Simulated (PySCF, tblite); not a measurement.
# C₇H₇FO: deprotonation, NMR shifts, electronic excitations, part 3 of 4

tblite 0.8.0 and PySCF 2.14.0. Atoms count from 0. The steps go on from the part before.

## Step 17: Single point (C₇H₆FO−, CO[C-]1C=C=C(F)C=C1, multiplicity 1): wB97X-D3(BJ)/ma-def2-SVP in water

Geometry: PBE0-D3(BJ)/ma-def2-SVP.

Job settings and geometry (Å):

```
{"job": {"kind": "sp", "xc": "wB97X", "basis": "ma-def2-SVP", "d3": "d3bj", "grid": 2, "solvent": "water"}, "charge": -1, "multiplicity": 1}
C      2.666184     0.387353     0.188942
O      1.791525    -0.495278    -0.424686
C      0.436153    -0.302877    -0.239925
C     -0.426205    -1.210682    -0.879375
C     -1.828089    -1.164294    -0.797769
C     -2.271541    -0.112466    -0.008180
F     -3.636801     0.064439     0.171869
C     -1.484999     0.823367     0.651535
C     -0.088659     0.731860     0.536921
H      2.568348     0.378124     1.292995
H      2.519935     1.431188    -0.154086
H      3.687394     0.071974    -0.074507
H      0.078635    -1.991842    -1.470375
H     -1.937970     1.621096     1.251970
H      0.545142     1.458710     1.048740
```

What it wrote:

```text
final grid: 133504 points
cycle   1  E = -445.3106955797  dE = -6.204e-03  |g| = 5.158e-02  |ddm| = 1.197e+01
cycle   2  E = -445.3115456832  dE = -8.501e-04  |g| = 3.853e-02  |ddm| = 2.566e+00
cycle   3  E = -445.3120256994  dE = -4.800e-04  |g| = 1.020e-02  |ddm| = 5.520e-01
cycle   4  E = -445.3121178923  dE = -9.219e-05  |g| = 3.878e-03  |ddm| = 8.160e-01
cycle   5  E = -445.3121291829  dE = -1.129e-05  |g| = 1.347e-03  |ddm| = 2.256e-01
cycle   6  E = -445.3121306917  dE = -1.509e-06  |g| = 6.738e-04  |ddm| = 2.336e-02
cycle   7  E = -445.3121310112  dE = -3.195e-07  |g| = 1.719e-04  |ddm| = 8.883e-03
cycle   8  E = -445.3121310456  dE = -3.439e-08  |g| = 5.785e-05  |ddm| = 6.438e-03
cycle   9  E = -445.3121310498  dE = -4.131e-09  |g| = 3.071e-05  |ddm| = 1.165e-03
converged SCF energy = -445.3121310498
```

It took 14 s on 1 thread of Arm Neoverse V1, shared host; peak memory 1.1 GiB.

## Step 18: Geometry optimisation with GFN2-xTB

This step treats C7H6FO−, `COc1[c-]cc(F)cc1`.

Job settings and geometry (Å):

```
{"job": {"kind": "relax", "xc": "GFN2-xTB", "basis": "xTB"}, "charge": -1, "multiplicity": 1}
C      2.706000     0.216800     0.073900
O      1.696900    -0.585900    -0.518000
C      0.423700    -0.328300    -0.249800
C     -0.530400    -1.162200    -0.873800
C     -1.892100    -0.982800    -0.652400
C     -2.326300     0.079300     0.122200
F     -3.629800     0.276400     0.305400
C     -1.399900     0.949200     0.737800
C     -0.032500     0.733300     0.540000
H      2.632500     0.201500     1.187400
H      2.596700     1.264000    -0.273400
H      3.650000    -0.186000    -0.241800
H     -2.636900    -1.636000    -1.108600
H     -1.768600     1.761400     1.340700
H      0.655200     1.438100     1.019300
```

What it wrote:

```text
step      E/eV     max force
  0    -733.10866    4.135
  1    -733.40746    1.145
  2    -733.45722    0.764
  3    -733.47946    0.312
  4    -733.48822    0.264
  5    -733.49092    0.184
  6    -733.49291    0.154
  7    -733.49396    0.079
  8    -733.49440    0.044
  9    -733.49461    0.049
 10    -733.49486    0.057
 11    -733.49514    0.056
 12    -733.49535    0.036
 13    -733.49550    0.036
 14    -733.49563    0.033
 15    -733.49574    0.032
 16    -733.49582    0.026
 17    -733.49589    0.023
 18    -733.49597    0.034
 19    -733.49608    0.040
 20    -733.49618    0.029
 21    -733.49624    0.021
 22    -733.49627    0.014
 23    -733.49630    0.016
 24    -733.49632    0.013
 25    -733.49633    0.008
```

The steps of the relaxation:

| step | energy from step 0 (eV) | largest force (eV/Å) |
| --- | --- | --- |
| 0 | 0.0000 | 4.1350 |
| 1 | -0.2988 | 1.1447 |
| 2 | -0.3486 | 0.7640 |
| 3 | -0.3708 | 0.3118 |
| 4 | -0.3796 | 0.2644 |
| 5 | -0.3823 | 0.1838 |
| 6 | -0.3843 | 0.1542 |
| 7 | -0.3853 | 0.0787 |
| 8 | -0.3857 | 0.0437 |
| 9 | -0.3859 | 0.0492 |
| 10 | -0.3862 | 0.0568 |
| 11 | -0.3865 | 0.0562 |
| 12 | -0.3867 | 0.0357 |
| 13 | -0.3868 | 0.0363 |
| 14 | -0.3870 | 0.0327 |
| 15 | -0.3871 | 0.0320 |
| 16 | -0.3872 | 0.0260 |
| 17 | -0.3872 | 0.0226 |
| 18 | -0.3873 | 0.0336 |
| 19 | -0.3874 | 0.0396 |
| 20 | -0.3875 | 0.0287 |
| 21 | -0.3876 | 0.0209 |
| 22 | -0.3876 | 0.0136 |
| 23 | -0.3876 | 0.0156 |
| 24 | -0.3877 | 0.0135 |
| 25 | -0.3877 | 0.0075 |

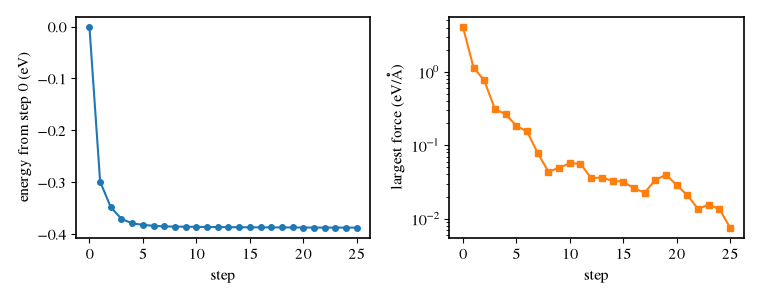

Energy and force, step by step.

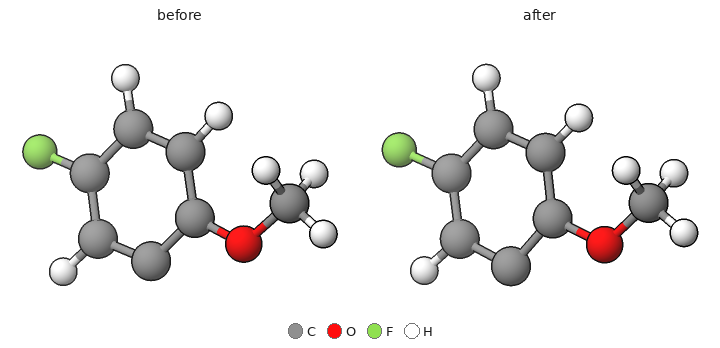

Before and after, at one scale.

Distances of close pairs at the start and the end, largest changes first:

```
  bond  before (Å)  after (Å)  change (Å)
 O1–C2       1.326      1.414      +0.087
 C5–F6       1.331      1.401      +0.070
 C5–C7       1.412      1.376      -0.036
 C0–O1       1.419      1.387      -0.032
C0–H11       1.074      1.094      +0.020
 C3–C4       1.391      1.407      +0.016
 C2–C8       1.400      1.385      -0.015
 C0–H9       1.116      1.102      -0.014
```

The end geometry stands in the next job.

## Step 19: Vibrational analysis with GFN2-xTB

Job settings and geometry (Å):

```
{"job": {"kind": "ir", "xc": "GFN2-xTB", "basis": "xTB"}, "charge": -1, "multiplicity": 1}
C      2.673420     0.225461     0.079230
O      1.724237    -0.597332    -0.507931
C      0.356250    -0.333802    -0.267528
C     -0.508113    -1.254665    -0.914343
C     -1.861377    -0.968443    -0.657423
C     -2.285398     0.084179     0.130009
F     -3.652935     0.306530     0.338104
C     -1.401782     0.948513     0.733944
C     -0.042215     0.728418     0.526280
H      2.621804     0.211568     1.179658
H      2.590106     1.272074    -0.254772
H      3.650884    -0.159046    -0.227219
H     -2.627202    -1.605698    -1.098970
H     -1.752204     1.769932     1.348465
H      0.659016     1.411124     1.001432
```

What it wrote:

```text
mode    cm-1     km/mol
  1      55.1      2.18
  2     119.0      2.09
  3     231.8      1.44
  4     250.3      1.42
  5     336.0      4.46
  6     343.1      4.38
  7     370.9      0.03
  8     393.2      4.96
  9     466.4     16.05
 10     482.7      1.63
 11     592.6      1.63
 12     645.2      0.01
 13     677.5    108.28
 14     773.5     18.33
 15     821.3      3.79
 16     846.8      0.39
 17     863.2      1.97
 18     986.2    100.51
 19    1061.8     19.23
 20    1119.6    246.40
 21    1129.0    195.07
 22    1130.6      3.52
 23    1152.6      1.57
 24    1182.2     14.86
 25    1227.0     16.04
 26    1284.7      3.98
 27    1370.5     22.74
 28    1395.1     62.41
 29    1409.9      8.84
 30    1490.0      0.07
 31    1513.3      6.25
 32    1526.2      6.75
 33    1564.5     21.97
 34    2820.5    112.58
 35    2855.3     63.24
 36    2950.7    376.78
 37    2953.0     51.43
 38    2956.4     90.93
 39    3018.4    151.25
ZPE 277.329  H(298)-E 301.321  G(298)-E 191.807 kJ/mol  S 367.31 J/(mol K)
```

Which atoms move in the most intense modes:

```
cm⁻¹  km/mol                                atoms
 678   108.3   O1 27 %, F6 25 %, C7 16 %, C8 14 %
 986   100.5   C3 19 %, C8 16 %, C7 15 %, C4 15 %
1120   246.4  C2 33 %, O1 23 %, H14 11 %, C0 10 %
1129   195.1                    H13 42 %, C5 22 %
2820   112.6                    H10 47 %, H9 44 %
2951   376.8         H14 56 %, H11 23 %, H12 12 %
2956    90.9                             H12 80 %
3018   151.2                             H13 89 %
```

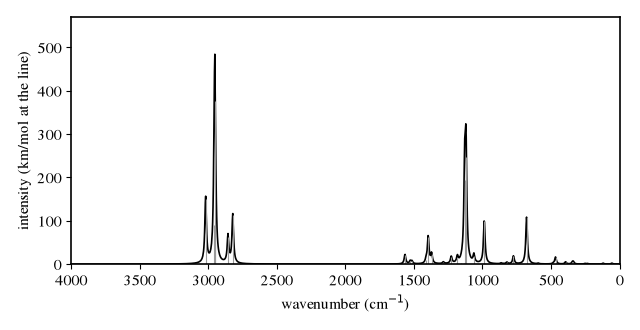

The infrared spectrum from these modes, unscaled. Lines are broadened to a width of 14 cm⁻¹ (Lorentzian).

## Step 20: Optimising the geometry at PBE0-D3(BJ)/ma-def2-SVP

This step treats C7H6FO−, `COc1[c-]cc(F)cc1`.

Settings changed since step 19:

```diff
@@ -1,2 +1,2 @@
-{"job": {"kind": "ir", "xc": "GFN2-xTB", "basis": "xTB"}, "charge": -1, "multiplicity": 1}
+{"job": {"xc": "PBE0", "basis": "ma-def2-SVP", "d3": "d3bj", "grid": 1, "kind": "geom"}, "charge": -1, "multiplicity": 1}
 C      2.673420     0.225461     0.079230
```

What it wrote:

```text
step   0  E = -444.57361552  max force = 0.023563
step   1  E = -444.57574698  max force = 0.004043
step   2  E = -444.57331829  max force = 0.009167
step   3  E = -444.57531292  max force = 0.003975
step   4  E = -444.57573926  max force = 0.001601
step   5  E = -444.57582594  max force = 0.002351
step   6  E = -444.57576613  max force = 0.003639
step   7  E = -444.57586881  max force = 0.000441
step   8  E = -444.57587333  max force = 0.000373
optimisation converged
```

Run time: 2.6 min. Hardware: 1 thread of Arm Neoverse V1, shared host; peak memory 0.78 GiB.

Along the way: (the energy doesn't fall at every step)

| step | energy from step 0 (eV) | largest force component (eV/Å) |
| --- | --- | --- |
| 0 | 0.0000 | 1.2117 |
| 1 | -0.0580 | 0.2079 |
| 2 | 0.0081 | 0.4714 |
| 3 | -0.0462 | 0.2044 |
| 4 | -0.0578 | 0.0823 |
| 5 | -0.0601 | 0.1209 |
| 6 | -0.0585 | 0.1871 |
| 7 | -0.0613 | 0.0227 |
| 8 | -0.0614 | 0.0192 |

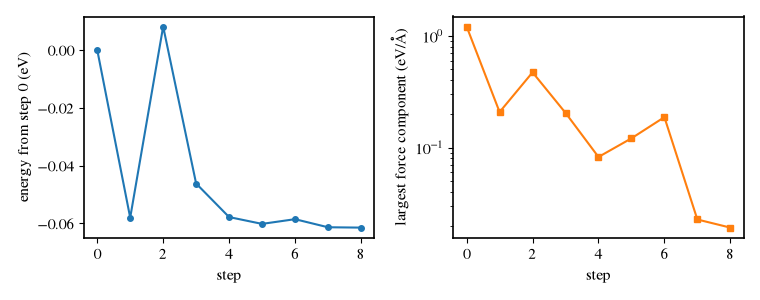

Energy and force, step by step.

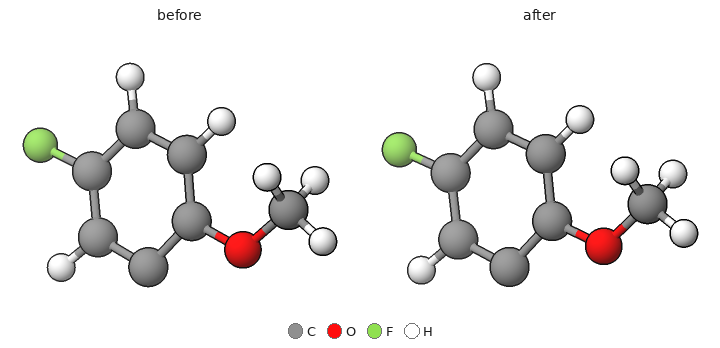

The geometry before (left) and after (right).

Distances of close pairs at the start and the end, largest changes first:

```csv
bond,before (Å),after (Å),change (Å)
C5–F6,1.401,1.372,-0.029
O1–C2,1.414,1.394,-0.020
C2–C8,1.385,1.402,+0.018
C4–C5,1.381,1.397,+0.015
C2–C3,1.419,1.407,-0.012
C7–C8,1.393,1.405,+0.012
C4–H12,1.090,1.102,+0.012
C7–H13,1.084,1.093,+0.009
```

The end geometry stands in the next job.

```csv
at the end point,value
point group (found at 0.08 Å tolerance),Cs
"rotational constants (GHz, main isotopes)","5.002, 0.982, 0.825"
```

## Step 21: Single point (C7H6FO−, COc1[c-]cc(F)cc1, multiplicity 1): wB97X-D3(BJ)/ma-def2-SVP

Geometry: PBE0-D3(BJ)/ma-def2-SVP.

Job settings and geometry (Å):

```
{"job": {"kind": "sp", "xc": "wB97X", "basis": "ma-def2-SVP", "d3": "d3bj", "grid": 2}, "charge": -1, "multiplicity": 1}
C      2.655085     0.297539     0.132200
O      1.757393    -0.557730    -0.479305
C      0.393423    -0.350630    -0.280175
C     -0.456824    -1.263202    -0.930346
C     -1.820873    -1.019917    -0.705316
C     -2.282994     0.031426     0.089370
F     -3.631843     0.208957     0.265062
C     -1.419926     0.911578     0.713502
C     -0.041923     0.713771     0.522525
H      2.572512     0.286987     1.239342
H      2.538006     1.351031    -0.198548
H      3.667704    -0.039373    -0.141418
H     -2.593496    -1.661720    -1.158453
H     -1.802569     1.728489     1.330223
H      0.646925     1.409346     1.014570
```

What it wrote:

```text
coarse grid: 13496 points
cycle   1  E = -444.9933969407  dE =  1.776e+00  |g| = 7.567e-01  |ddm| = 8.308e+00
cycle   2  E = -445.0100536043  dE = -1.666e-02  |g| = 7.820e-01  |ddm| = 1.664e+01
cycle   3  E = -445.1352243417  dE = -1.252e-01  |g| = 8.310e-02  |ddm| = 1.059e+01
cycle   4  E = -445.1369252744  dE = -1.701e-03  |g| = 4.262e-02  |ddm| = 1.060e+00
cycle   5  E = -445.1374416596  dE = -5.164e-04  |g| = 9.384e-03  |ddm| = 8.645e-01
cycle   6  E = -445.1374804914  dE = -3.883e-05  |g| = 3.682e-03  |ddm| = 5.046e-01
cycle   7  E = -445.1374878257  dE = -7.334e-06  |g| = 1.516e-03  |ddm| = 2.944e-01
final grid: 133504 points
cycle   8  E = -445.2060993745  dE = -2.706e-05  |g| = 5.790e-03  |ddm| = 1.478e-01
cycle   9  E = -445.2060986275  dE =  7.470e-07  |g| = 6.560e-03  |ddm| = 7.128e-02
cycle  10  E = -445.2061062591  dE = -7.632e-06  |g| = 3.603e-04  |ddm| = 2.132e-02
cycle  11  E = -445.2061063339  dE = -7.483e-08  |g| = 2.408e-04  |ddm| = 2.254e-02
cycle  12  E = -445.2061063624  dE = -2.843e-08  |g| = 7.423e-05  |ddm| = 8.500e-03
cycle  13  E = -445.2061063686  dE = -6.206e-09  |g| = 5.036e-05  |ddm| = 4.624e-03
converged SCF energy = -445.2061063686
```

Run time: 14 s. Hardware: 1 thread of Arm Neoverse V1, shared host; peak memory 0.95 GiB.

## Step 22: Single point (C7H6FO−, COc1[c-]cc(F)cc1, multiplicity 1): wB97X-D3(BJ)/ma-def2-SVP in water

Geometry: PBE0-D3(BJ)/ma-def2-SVP.

Settings changed since step 21:

```diff
@@ -1,2 +1,2 @@
-{"job": {"kind": "sp", "xc": "wB97X", "basis": "ma-def2-SVP", "d3": "d3bj", "grid": 2}, "charge": -1, "multiplicity": 1}
+{"job": {"kind": "sp", "xc": "wB97X", "basis": "ma-def2-SVP", "d3": "d3bj", "grid": 2, "solvent": "water"}, "charge": -1, "multiplicity": 1}
 C      2.655085     0.297539     0.132200
```

What it wrote:

```text
final grid: 133504 points
cycle   1  E = -445.3036224297  dE = -6.250e-03  |g| = 5.701e-02  |ddm| = 1.072e+01
cycle   2  E = -445.3044490255  dE = -8.266e-04  |g| = 4.792e-02  |ddm| = 2.574e+00
cycle   3  E = -445.3051058864  dE = -6.569e-04  |g| = 9.679e-03  |ddm| = 6.657e-01
cycle   4  E = -445.3052058420  dE = -9.996e-05  |g| = 4.217e-03  |ddm| = 1.294e+00
cycle   5  E = -445.3052202613  dE = -1.442e-05  |g| = 1.723e-03  |ddm| = 3.743e-01
cycle   6  E = -445.3052225482  dE = -2.287e-06  |g| = 8.172e-04  |ddm| = 2.749e-02
cycle   7  E = -445.3052231424  dE = -5.942e-07  |g| = 1.952e-04  |ddm| = 2.260e-02
cycle   8  E = -445.3052231946  dE = -5.212e-08  |g| = 6.152e-05  |ddm| = 1.779e-02
cycle   9  E = -445.3052231986  dE = -4.008e-09  |g| = 3.557e-05  |ddm| = 2.202e-03
converged SCF energy = -445.3052231986
```

It took 15 s on 1 thread of Arm Neoverse V1, shared host; peak memory 1.1 GiB.

## Step 23: Deprotonation: wB97X-D3(BJ)/ma-def2-SVP

This step combines the energies above: geometries from PBE0-D3(BJ)/ma-def2-SVP, zero-point and thermal terms from GFN2-xTB.

Job settings and geometry (Å):

```
{"job": {"kind": "ac", "geom": {"xc": "PBE0", "basis": "ma-def2-SVP", "d3": "d3bj", "grid": 1}, "level": {"xc": "wB97X", "basis": "ma-def2-SVP", "d3": "d3bj", "solvents": ["water"]}}, "charge": 0, "multiplicity": 1}
C      2.689719     0.222891     0.079174
O      1.707675    -0.594581    -0.494941
C      0.406237    -0.320691    -0.252969
C     -0.527927    -1.176828    -0.853205
C     -1.888860    -0.978970    -0.663715
C     -2.315306     0.081035     0.130934
F     -3.630203     0.270615     0.316370
C     -1.411394     0.940218     0.732775
C     -0.041538     0.740117     0.541215
H      2.641897     0.204216     1.182103
H      2.603643     1.267963    -0.266537
H      3.658455    -0.179272    -0.241640
H     -0.160743    -1.998950    -1.469639
H     -2.625765    -1.638329    -1.125168
H     -1.776014     1.763297     1.349541
H      0.662699     1.421154     1.018825
```

Output (the driver's rows laid out field by field):

```text
deprotonation site by site, wB97X-D3(BJ)/ma-def2-SVP // PBE0-D3(BJ)/ma-def2-SVP

row 1
  formula                 C7H6FO
  charge                  -1
  multiplicity            1
  smiles                  [CH2-]Oc1ccc(F)cc1
  kept                    yes
  pieces                  1
  point_group             C1
  atom                    0
  element                 C
  electronic              1702.95
  enthalpy                1666.94
  free_energy             1633.82
  solution                water 1410.96
  vertical_detachment_ev  1.215
  share_gas               2.975e-07
  share_solution          water 2.674e-10

row 2
  formula                 C7H6FO
  charge                  -1
  multiplicity            1
  smiles                  CO[C-]1C=C=C(F)C=C1
  kept                    yes
  pieces                  1
  point_group             Cs
  atom                    4
  element                 C
  electronic              1662.64
  enthalpy                1630.05
  free_energy             1596.57
  solution                water 1356.32
  share_gas               0.9986
  share_solution          water 0.9992

row 3
  formula                 C7H6FO
  charge                  -1
  multiplicity            1
  smiles                  COc1[c-]cc(F)cc1
  kept                    yes
  pieces                  1
  point_group             Cs
  atom                    3
  element                 C
  electronic              1679.54
  enthalpy                1646.48
  free_energy             1612.91
  solution                water 1373.9
  share_gas               0.00137
  share_solution          water 0.0008313
```

Energy needed to remove a proton (kJ/mol, gas phase, 298 K for the thermal columns):

```csv
site,product,electronic,enthalpy,free energy
C0,[CH2-]Oc1ccc(F)cc1,1703.0,1666.9,1633.8
C4,CO[C-]1C=C=C(F)C=C1,1662.6,1630.0,1596.6
C3,COc1[c-]cc(F)cc1,1679.5,1646.5,1612.9
```

Free energies in a continuum (kJ/mol, same sign; the bare proton is left unsolvated, so these are no solution acidities or basicities): water: C0 1411.0, C4 1356.3, C3 1373.9.

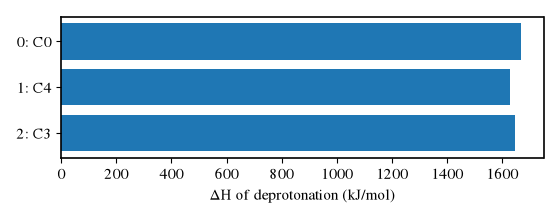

Energy needed to remove a proton, as enthalpies.

## Step 24: NMR shifts: GIAO PBE0/pcSseg-1

Settings changed since step 23:

```diff
@@ -1,2 +1,2 @@
-{"job": {"kind": "ac", "geom": {"xc": "PBE0", "basis": "ma-def2-SVP", "d3": "d3bj", "grid": 1}, "level": {"xc": "wB97X", "basis": "ma-def2-SVP", "d3": "d3bj", "solvents": ["water"]}}, "charge": 0, "multiplicity": 1}
+{"job": {"kind": "nmr", "xc": "PBE0", "basis": "pcSseg-1", "pop": false}, "charge": 0, "multiplicity": 1}
 C      2.689719     0.222891     0.079174
```

With the program's defaults for keys left out, this is: GIAO PBE0/pcSseg-1 NMR shielding, non-relativistic, gas phase.

What it wrote:

```text
coarse grid: 14120 points
cycle   1  E = -445.3176718498  dE =  1.553e+00  |g| = 6.252e-01  |ddm| = 3.846e+00
cycle   2  E = -445.2689686459  dE =  4.870e-02  |g| = 8.377e-01  |ddm| = 1.255e+00
cycle   3  E = -445.3864877847  dE = -1.175e-01  |g| = 1.226e-01  |ddm| = 7.732e-01
cycle   4  E = -445.3893780275  dE = -2.890e-03  |g| = 4.569e-02  |ddm| = 1.419e-01
cycle   5  E = -445.3898315044  dE = -4.535e-04  |g| = 1.464e-02  |ddm| = 5.289e-02
cycle   6  E = -445.3898832775  dE = -5.177e-05  |g| = 4.122e-03  |ddm| = 1.790e-02
cycle   7  E = -445.3898872867  dE = -4.009e-06  |g| = 1.368e-03  |ddm| = 4.709e-03
final grid: 138872 points
cycle   8  E = -445.4614555591  dE = -4.551e-05  |g| = 1.257e-02  |ddm| = 4.630e-02
cycle   9  E = -445.4614191946  dE =  3.636e-05  |g| = 1.918e-02  |ddm| = 2.274e-02
cycle  10  E = -445.4614861186  dE = -6.692e-05  |g| = 1.555e-03  |ddm| = 1.504e-02
cycle  11  E = -445.4614866571  dE = -5.385e-07  |g| = 3.152e-04  |ddm| = 1.780e-03
cycle  12  E = -445.4614866727  dE = -1.565e-08  |g| = 1.942e-04  |ddm| = 5.094e-04
cycle  13  E = -445.4614866822  dE = -9.485e-09  |g| = 3.662e-05  |ddm| = 2.172e-04
cycle  14  E = -445.4614866825  dE = -3.017e-10  |g| = 1.406e-05  |ddm| = 4.132e-05
converged SCF energy = -445.4614866825

GIAO shielding tensors (ppm)
atom      isotropic    diamagn.    paramagn.     s11        s22        s33       span
  0 C      130.081     245.430    -115.349    102.956    110.844    176.443     73.487
  1 O      235.697     396.737    -161.040    132.901    278.699    295.492    162.591
  2 C       24.209     255.173    -230.964    -56.503     12.911    116.220    172.723
  3 C       60.738     254.071    -193.332    -24.939     46.101    161.054    185.993
  4 C       62.154     256.270    -194.116    -24.652     46.433    164.680    189.332
  5 C       20.215     254.978    -234.763    -62.453     36.227     86.871    149.323
  6 F      301.418     477.334    -175.916    230.489    307.859    365.907    135.418
  7 C       63.801     255.683    -191.882    -22.892     48.605    165.690    188.582
  8 C       72.014     259.429    -187.415    -14.388     51.747    178.683    193.072
  9 H       27.826      29.411      -1.585     24.465     25.474     33.540      9.075
 10 H       27.822      29.392      -1.570     24.464     25.453     33.549      9.084
 11 H       27.234      27.404      -0.169     22.787     25.855     33.060     10.273
 12 H       24.237      31.259      -7.022     20.220     24.682     27.808      7.588
 13 H       24.158      28.870      -4.711     20.622     24.998     26.855      6.233
 14 H       24.200      29.596      -5.396     20.602     24.871     27.127      6.525
 15 H       24.728      33.413      -8.685     20.334     24.622     29.229      8.895
```

It took 25 s on 1 thread of Arm Neoverse V1, shared host; peak memory 1 GiB.

No reference compound was run at this level, so shieldings alone are listed. Atoms listed in one row are averaged.

```csv
atoms,environment,σ (ppm)
C5,aromatic carbon bearing fluorine,20.2
C2,aromatic carbon bearing oxygen,24.2
"C4, C7",aromatic CH,63.0
"C3, C8",aromatic CH,66.4
C0,methyl carbon bonded to O,130.1
"H13, H14",hydrogen on an aromatic CH,24.18
"H12, H15",hydrogen on an aromatic CH,24.48
"H9, H10, H11",hydrogen on a methyl carbon bonded to O,27.63
O1,ether oxygen,235.7
F6,aryl fluorine,301.4
```

Ring of atoms C2, C3, C4, C5, C7, C8: NICS(0) -11.0, NICS(1) -11.2, NICS(1)zz -26.6 ppm (means of both faces).

(Continued in part 4 of 4.)
